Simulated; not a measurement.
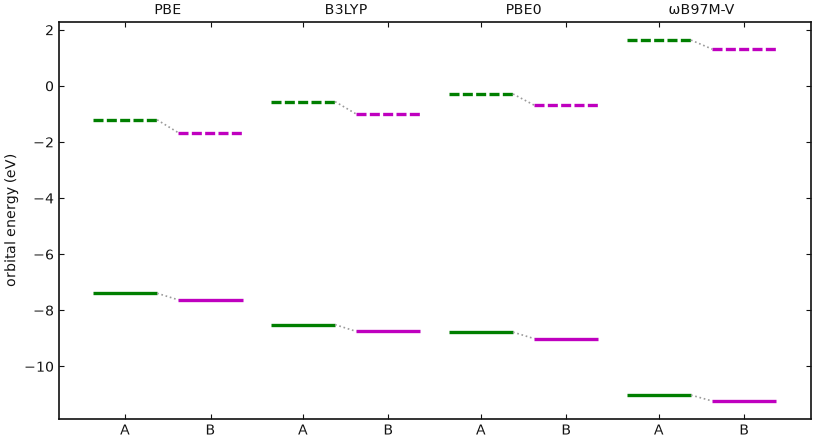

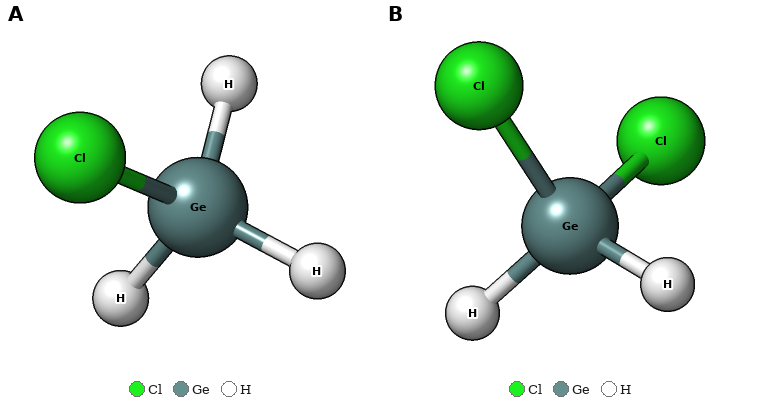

One change: A, GeH₃Cl (SMILES [Cl][GeH3]), becomes B, GeH₂Cl₂ (SMILES [Cl][GeH2][Cl]). H on Ge is replaced by Cl. HOMO (solid) and LUMO (dashed) computed in def2-TZVPP at PBE0-D4/def2-TZVP geometries, both minima by their frequencies, gas phase. Empty levels above zero depend strongly on the basis.

> What does the change do to HOMO and LUMO?

PBE: the HOMO falls by 0.24 eV, the LUMO falls by 0.46 eV, and the separation goes from 6.18 to 5.96 eV. B3LYP: the HOMO falls by 0.24 eV, the LUMO falls by 0.45 eV, and the separation goes from 7.95 to 7.75 eV. PBE0: the HOMO falls by 0.23 eV, the LUMO falls by 0.40 eV, and the separation goes from 8.49 to 8.32 eV. ωB97M-V: the HOMO falls by 0.21 eV, the LUMO falls by 0.32 eV, and the separation goes from 12.66 to 12.55 eV.

> Do the functionals agree on the effect?

They agree on the direction for both levels; the HOMO shift lies between −0.24 and −0.21 eV and the LUMO shift between −0.46 and −0.32 eV, while the separations themselves differ by up to 6.6 eV between functionals.
